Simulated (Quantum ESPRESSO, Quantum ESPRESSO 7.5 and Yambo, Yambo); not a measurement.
# Quasiparticle gap of BiSCl (1T monolayer (Janus)) in Yambo

How does a plane-wave GW calculation on BiSCl (1T monolayer (Janus)) run from the first input to the gap?

Main program and level: Quantum ESPRESSO 7.5 and Yambo 5.3.0; PBE and many-body steps on it, plane waves.

**1. Set-up**

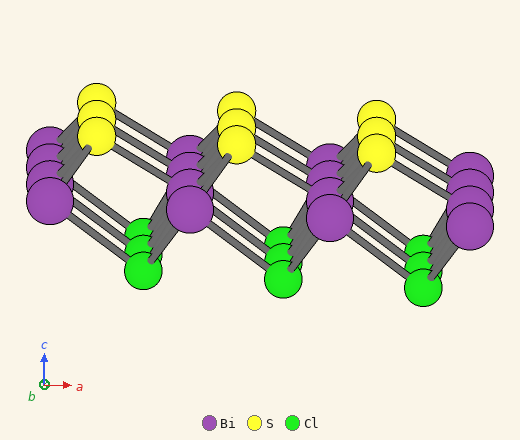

The starting structure, seen nearly edge on (bismuth purple, sulfur yellow, chlorine green). 3×3×1 cells are drawn. Some periodic images of atoms are drawn too.

The cell holds 3 atoms: 1 Bi, 1 S and 1 Cl. Cell: a = 4.067 Å, b = 4.067 Å, c = 15.000 Å, α = 90.0°, β = 90.0°, γ = 120.0°. Vacuum lies along c.

The structure was relaxed with PBE. The runs that relaxed it are not among those shown. Spin-orbit coupling is left out unless a step names it.

**2. Ground state**

This step: Quantum ESPRESSO 7.5; DFT, PBE, plane waves, norm-conserving pseudopotentials.

The ground-state density comes first.

Input file pw.in:

```
&control
  calculation = 'scf'
  prefix = 'x'
  outdir = 'o'
  pseudo_dir = 'pseudo'
/
&system
  ibrav = 0
  nat = 3
  ntyp = 3
  ecutwfc = 76.0
  nbnd = 23
  force_symmorphic = .true.
/
&electrons
  conv_thr = 1e-10
  electron_maxstep = 80
  mixing_beta = 0.5
/
ATOMIC_SPECIES
  Bi 208.98 Bi.upf
  S 32.06 S.upf
  Cl 35.45 Cl.upf
CELL_PARAMETERS angstrom
  4.0666786881 -0.0000000000 0.0000000000
  -2.0333393440 3.5218470529 0.0000000000
  0.0000000000 0.0000000000 15.0000000000
ATOMIC_POSITIONS crystal
  Bi 0.0000000000 0.0000000000 0.5075045682
  S 0.3333333333 0.6666666667 0.6025945724
  Cl 0.6666666667 0.3333333333 0.3899008594
K_POINTS automatic
  9 9 1 0 0 0
```

Run with:

```sh
OMP_NUM_THREADS=1 mpirun -n 4 pw.x -nk 4 -in pw.in > pw.out
```

Log:

```text
Program PWSCF v.7.5 starts

     This program is part of the open-source Quantum ESPRESSO suite
     for quantum simulation of materials; please cite
         "P. Giannozzi et al., J. Phys.:Condens. Matter 21 395502 (2009);
         "P. Giannozzi et al., J. Phys.:Condens. Matter 29 465901 (2017);
         "P. Giannozzi et al., J. Chem. Phys. 152 154105 (2020);
     in publications or presentations arising from this work. More details at
     Message from routine setup:
     using ibrav=0 with symmetry is DISCOURAGED, use correct ibrav instead

     G-vector sticks info

     bravais-lattice index     =            0
     lattice parameter (alat)  =       7.6849  a.u.
     unit-cell volume          =    1449.7670 (a.u.)^3
     number of atoms/cell      =            3
     number of atomic types    =            3
     number of electrons       =        36.00
     number of Kohn-Sham states=           23
     kinetic-energy cutoff     =      76.0000  Ry
     charge density cutoff     =     304.0000  Ry
     scf convergence threshold =      1.0E-10
     mixing beta               =       0.5000
     number of iterations used =            8  plain     mixing
     Exchange-correlation= PBE
                           (   1   4   3   4   0   0   0)

     celldm(1)=   7.684909  celldm(2)=   0.000000  celldm(3)=   0.000000
     celldm(4)=   0.000000  celldm(5)=   0.000000  celldm(6)=   0.000000

     crystal axes: (cart. coord. in units of alat)
               a(1) = (   1.000000  -0.000000   0.000000 )
               a(2) = (  -0.500000   0.866025   0.000000 )
               a(3) = (   0.000000   0.000000   3.688514 )

     reciprocal axes: (cart. coord. in units 2 pi/alat)
               b(1) = (  1.000000  0.577350 -0.000000 )
               b(2) = (  0.000000  1.154701 -0.000000 )
               b(3) = ( -0.000000 -0.000000  0.271112 )
     Pseudo is Norm-conserving + core correction, Zval = 23.0
     Generated using ONCVPSP code by D. R. Hamann
     Using radial grid of 1484 points,  7 beta functions with:
     Pseudo is Norm-conserving + core correction, Zval =  6.0
     Generated using ONCVPSP code by D. R. Hamann
     Using radial grid of 1146 points,  6 beta functions with:
     Pseudo is Norm-conserving + core correction, Zval =  7.0
     Generated using ONCVPSP code by D. R. Hamann
     Using radial grid of 1028 points,  6 beta functions with:
     Bi               23.00   208.98000     Bi( 1.00)
     S                 6.00    32.06000     S ( 1.00)
     Cl                7.00    35.45000     Cl( 1.00)

      6 Sym. Ops. (no inversion) found

   Cartesian axes

     site n.     atom                  positions (alat units)
         1        Bi     tau(   1) = (   0.0000000   0.0000000   1.8719375  )
         2        S      tau(   2) = (  -0.0000000   0.5773503   2.2226783  )
         3        Cl     tau(   3) = (   0.5000000   0.2886751   1.4381547  )

     number of k points=    12
                       cart. coord. in units 2pi/alat
        k(    1) = (   0.0000000   0.0000000   0.0000000), wk =   0.0246914
        k(    2) = (   0.0000000   0.1283001   0.0000000), wk =   0.1481481
        k(    3) = (   0.0000000   0.2566001   0.0000000), wk =   0.1481481
        k(    4) = (   0.0000000   0.3849002   0.0000000), wk =   0.1481481
        k(    5) = (   0.0000000   0.5132002   0.0000000), wk =   0.1481481
        k(    6) = (   0.1111111   0.1924501   0.0000000), wk =   0.1481481
        k(    7) = (   0.1111111   0.3207501   0.0000000), wk =   0.2962963
        k(    8) = (   0.1111111   0.4490502   0.0000000), wk =   0.2962963
        k(    9) = (   0.1111111   0.5773503   0.0000000), wk =   0.1481481
        k(   10) = (   0.2222222   0.3849002   0.0000000), wk =   0.1481481
        k(   11) = (   0.2222222   0.5132002   0.0000000), wk =   0.2962963
        k(   12) = (   0.3333333   0.5773503   0.0000000), wk =   0.0493827

     Dense  grid:   129805 G-vectors     FFT dimensions: (  45,  45, 160)

     Initial potential from superposition of free atoms

     starting charge      35.9991, renormalised to      36.0000
     Starting wfcs are   21 randomized atomic wfcs +    2 random wfcs

     per-process dynamical memory:    96.6 Mb

     Self-consistent Calculation

     iteration #  1     ecut=    76.00 Ry     beta= 0.50

     Threshold (ethr) on eigenvalues was too large:
     Diagonalizing with lowered threshold

     total energy              =    -519.46298088 Ry
     estimated scf accuracy    <       0.25587333 Ry

     iteration #  2     ecut=    76.00 Ry     beta= 0.50

     total energy              =    -519.49224459 Ry
     estimated scf accuracy    <       0.25912821 Ry

     iteration #  3     ecut=    76.00 Ry     beta= 0.50

     total energy              =    -519.53906535 Ry
     estimated scf accuracy    <       0.11655331 Ry

     iteration #  4     ecut=    76.00 Ry     beta= 0.50

     total energy              =    -519.55359810 Ry
     estimated scf accuracy    <       0.00264904 Ry

     iteration #  5     ecut=    76.00 Ry     beta= 0.50

     total energy              =    -519.55402842 Ry
     estimated scf accuracy    <       0.00023222 Ry

     iteration #  6     ecut=    76.00 Ry     beta= 0.50

     total energy              =    -519.55405834 Ry
     estimated scf accuracy    <       0.00001611 Ry

     iteration #  7     ecut=    76.00 Ry     beta= 0.50

     total energy              =    -519.55406021 Ry
     estimated scf accuracy    <       0.00000098 Ry

     iteration #  8     ecut=    76.00 Ry     beta= 0.50

     total energy              =    -519.55406053 Ry
     estimated scf accuracy    <       0.00000007 Ry

     iteration #  9     ecut=    76.00 Ry     beta= 0.50

     total energy              =    -519.55406055 Ry
     estimated scf accuracy    <       0.00000001 Ry

     iteration # 10     ecut=    76.00 Ry     beta= 0.50

     total energy              =    -519.55406055 Ry
     estimated scf accuracy    <          8.2E-10 Ry

     iteration # 11     ecut=    76.00 Ry     beta= 0.50

     total energy              =    -519.55406055 Ry
     estimated scf accuracy    <          1.6E-10 Ry

     iteration # 12     ecut=    76.00 Ry     beta= 0.50

     End of self-consistent calculation

          k = 0.0000 0.0000 0.0000 ( 16255 PWs)   bands (ev):

  -154.8420 -92.9320 -92.9196 -92.9196 -24.1963 -24.1906 -24.1906 -24.1757
   -24.1757 -16.2252 -14.3630  -9.8189  -3.6925  -3.6609  -3.6609  -2.8396
    -2.8396  -2.2044  -0.1102   1.3913   1.3913   4.3381   4.7755

          k = 0.0000 0.1283 0.0000 ( 16269 PWs)   bands (ev):

  -154.8420 -92.9320 -92.9196 -92.9196 -24.1955 -24.1911 -24.1871 -24.1779
   -24.1760 -16.1680 -14.2838  -9.9378  -4.1274  -3.7879  -3.6997  -3.1299
    -2.8848  -1.9841   0.3059   1.3401   1.5719   4.5433   4.8619

          k = 0.0000 0.2566 0.0000 ( 16225 PWs)   bands (ev):

  -154.8420 -92.9320 -92.9197 -92.9196 -24.2006 -24.1875 -24.1807 -24.1805
   -24.1741 -16.0184 -14.0519 -10.2979  -4.8375  -4.0979  -4.0840  -3.1750
    -2.9820  -2.0051   0.7028   1.8280   1.9523   4.8814   5.1115

          k = 0.0000 0.3849 0.0000 ( 16194 PWs)   bands (ev):

     [... further k-points ...]

     highest occupied, lowest unoccupied level (ev):    -1.9177   -0.1102

!    total energy              =    -519.55406055 Ry
     estimated scf accuracy    <          1.7E-11 Ry

     The total energy is the sum of the following terms:
     one-electron contribution =   -1149.00721318 Ry
     hartree contribution      =     561.05094478 Ry
     xc contribution           =     -86.73141233 Ry
     ewald contribution        =     155.13362018 Ry

     convergence has been achieved in  12 iterations

     XML data file, charge density, pseudopotentials, collected wavefunctions

=------------------------------------------------------------------------------=
   JOB DONE.
=------------------------------------------------------------------------------=
```

Elapsed: 19 s, on 4 MPI ranks of Intel Xeon 6975P-C (Granite Rapids), shared host; peak memory 0.71 GiB; 74 s of CPU time.

This step gave:

- total energy: -7068.8931 eV
- gap: 1.807 eV
- k of the valence top: 0.1111, 0.1111, 0
- k of the conduction bottom: 0, 0, 0
- least direct gap: 2.094 eV

The gap is indirect, with the least direct gap 0.29 eV higher.

**3. Bands along the symmetry lines**

Levels along a band path, at the cheap level, show where the edges lie and whether the meshes to come will hold them.

Input file pw.in:

```
&control
  calculation = 'bands'
  prefix = 'x'
  outdir = 'o'
  pseudo_dir = 'pseudo'
/
&system
  ibrav = 0
  nat = 3
  ntyp = 3
  ecutwfc = 76.0
  nbnd = 24
  force_symmorphic = .true.
/
&electrons
  conv_thr = 1e-9
  electron_maxstep = 80
  diago_full_acc = .true.
  diago_thr_init = 5e-6
/
ATOMIC_SPECIES
  Bi 208.98 Bi.upf
  S 32.06 S.upf
  Cl 35.45 Cl.upf
CELL_PARAMETERS angstrom
  4.0666786881 -0.0000000000 0.0000000000
  -2.0333393440 3.5218470529 0.0000000000
  0.0000000000 0.0000000000 15.0000000000
ATOMIC_POSITIONS crystal
  Bi 0.0000000000 0.0000000000 0.5075045682
  S 0.3333333333 0.6666666667 0.6025945724
  Cl 0.6666666667 0.3333333333 0.3899008594
K_POINTS crystal
  25
  0.00000000 0.00000000 0.00000000 1
  0.06250000 0.00000000 0.00000000 1
  0.12500000 0.00000000 0.00000000 1
  0.18750000 0.00000000 0.00000000 1
  0.25000000 0.00000000 0.00000000 1
  0.31250000 0.00000000 0.00000000 1
  0.37500000 0.00000000 0.00000000 1
  0.43750000 0.00000000 0.00000000 1
  0.50000000 0.00000000 0.00000000 1
  0.47916667 0.04166667 0.00000000 1
  0.45833333 0.08333333 0.00000000 1
  0.43750000 0.12500000 0.00000000 1
  0.41666666 0.16666666 0.00000000 1
  0.39583333 0.20833333 0.00000000 1
  0.37500000 0.25000000 0.00000000 1
  0.35416666 0.29166666 0.00000000 1
  0.33333333 0.33333333 0.00000000 1
  0.29166666 0.29166666 0.00000000 1
  0.25000000 0.25000000 0.00000000 1
  0.20833333 0.20833333 0.00000000 1
  0.16666666 0.16666666 0.00000000 1
  0.12500000 0.12500000 0.00000000 1
  0.08333333 0.08333333 0.00000000 1
  0.04166667 0.04166667 0.00000000 1
  0.00000000 0.00000000 0.00000000 1
```

Log:

```text
[banner, memory and clock lines left out]
Program PWSCF v.7.5 starts

     Atomic positions and unit cell read from directory:
     o/x.save/

     Message from routine setup:
     using ibrav=0 with symmetry is DISCOURAGED, use correct ibrav instead

     G-vector sticks info

     bravais-lattice index     =            0
     lattice parameter (alat)  =       7.6849  a.u.
     unit-cell volume          =    1449.7670 (a.u.)^3
     number of atoms/cell      =            3
     number of atomic types    =            3
     number of electrons       =        36.00
     number of Kohn-Sham states=           24
     kinetic-energy cutoff     =      76.0000  Ry
     charge density cutoff     =     304.0000  Ry
     Exchange-correlation= PBE
                           (   1   4   3   4   0   0   0)

     celldm(1)=   7.684909  celldm(2)=   0.000000  celldm(3)=   0.000000
     celldm(4)=   0.000000  celldm(5)=   0.000000  celldm(6)=   0.000000

     crystal axes: (cart. coord. in units of alat)
               a(1) = (   1.000000  -0.000000   0.000000 )
               a(2) = (  -0.500000   0.866025   0.000000 )
               a(3) = (   0.000000   0.000000   3.688514 )

     reciprocal axes: (cart. coord. in units 2 pi/alat)
               b(1) = (  1.000000  0.577350 -0.000000 )
               b(2) = (  0.000000  1.154701 -0.000000 )
               b(3) = ( -0.000000 -0.000000  0.271112 )
     Pseudo is Norm-conserving + core correction, Zval = 23.0
     Generated using ONCVPSP code by D. R. Hamann
     Using radial grid of 1484 points,  7 beta functions with:
     Pseudo is Norm-conserving + core correction, Zval =  6.0
     Generated using ONCVPSP code by D. R. Hamann
     Using radial grid of 1146 points,  6 beta functions with:
     Pseudo is Norm-conserving + core correction, Zval =  7.0
     Generated using ONCVPSP code by D. R. Hamann
     Using radial grid of 1028 points,  6 beta functions with:
     Bi               23.00   208.98000     Bi( 1.00)
     S                 6.00    32.06000     S ( 1.00)
     Cl                7.00    35.45000     Cl( 1.00)

      6 Sym. Ops. (no inversion) found

   Cartesian axes

     site n.     atom                  positions (alat units)
         1        Bi     tau(   1) = (   0.0000000   0.0000000   1.8719375  )
         2        S      tau(   2) = (  -0.0000000   0.5773503   2.2226783  )
         3        Cl     tau(   3) = (   0.5000000   0.2886751   1.4381547  )

     number of k points=    25
                       cart. coord. in units 2pi/alat
        k(    1) = (   0.0000000   0.0000000   0.0000000), wk =   0.0800000
        k(    2) = (   0.0625000   0.0360844   0.0000000), wk =   0.0800000
        k(    3) = (   0.1250000   0.0721688   0.0000000), wk =   0.0800000
[...]
[... 13 further rows ...]
        k(   24) = (   0.0416667   0.0721688   0.0000000), wk =   0.0800000
        k(   25) = (   0.0000000   0.0000000   0.0000000), wk =   0.0800000

     Dense  grid:   129805 G-vectors     FFT dimensions: (  45,  45, 160)

     The potential is recalculated from file :
     o/x.save/charge-density

     Starting wfcs are   21 randomized atomic wfcs +    3 random wfcs

     Band Structure Calculation

     End of band structure calculation

          k = 0.0000 0.0000 0.0000 ( 16255 PWs)   bands (ev):

  -154.8419 -92.9320 -92.9196 -92.9196 -24.1963 -24.1906 -24.1906 -24.1757
   -24.1757 -16.2252 -14.3629  -9.8188  -3.6925  -3.6609  -3.6609  -2.8395
    -2.8395  -2.2043  -0.1102   1.3913   1.3913   4.3381   4.7755   5.8626

          k = 0.0625 0.0361 0.0000 ( 16297 PWs)   bands (ev):

[...]
k = 0.1250 0.0722 0.0000 ( 16281 PWs)   bands (ev):

[...]
k = 0.0417 0.0722 0.0000 ( 16277 PWs)   bands (ev):

[...]
k = 0.0000 0.0000 0.0000 ( 16255 PWs)   bands (ev):

[...]
-24.1757 -16.2252 -14.3629  -9.8188  -3.6925  -3.6609  -3.6609  -2.8395
    -2.8395  -2.2043  -0.1102   1.3913   1.3913   4.3381   4.7755   5.8626

     XML data file, pseudopotentials, collected wavefunctions
```

The job ended after 11 s (4 MPI ranks; peak memory 0.54 GiB; 43 s of CPU time).

This step gave:

| Property | Result |
| --- | --- |
| gap | 1.818 eV |
| k of the valence top | 0.125, 0.125, 0 |
| k of the conduction bottom | 0, 0, 0 |
| least direct gap | 2.094 eV |

The gap is 1.818 eV, +0.010 eV from the run before at this level.

The electronic bands at the labelled points (eV, zero at the top of the highest filled band):

| point | band 15 | band 16 | band 17 | band 18 | band 19 | band 20 | band 21 | band 22 |
| --- | --- | --- | --- | --- | --- | --- | --- | --- |
| Γ | -1.73 | -0.91 | -0.91 | -0.28 | 1.82 | 3.32 | 3.32 | 6.27 |
| M | -2.53 | -1.21 | -1.19 | -0.68 | 2.84 | 4.35 | 4.63 | 6.58 |
| K | -3.07 | -1.49 | -1.10 | -0.27 | 3.90 | 4.28 | 4.60 | 8.02 |
| Γ | -1.73 | -0.91 | -0.91 | -0.28 | 1.82 | 3.32 | 3.32 | 6.27 |

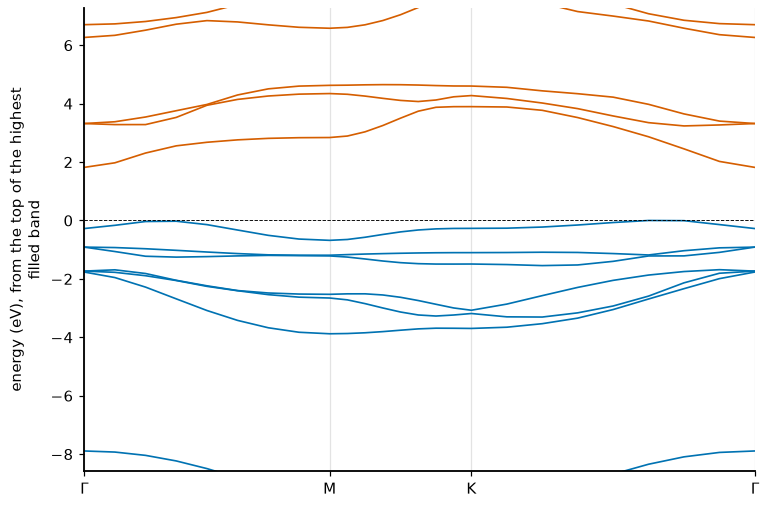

Electronic bands along the path; lines of filled and empty bands in two colours.

(Continued in part 2 of 3.)

[Paths, hosts, dates, memory and timing lines, banners, echoed tables and standing remarks are left out of the program output.]

[Logs are printed without paths, hosts, clocks, repeated set-up lines and the standing remarks that a program may print on its own settings, such as how far it seeks lower states.]

[Runs of the session that timed out or met a known fault of the program may be left out.]

[Hosts, paths, dates, database ids (printed as entryN), source tags and the programs' standing remarks are cut or masked in the printed files.]
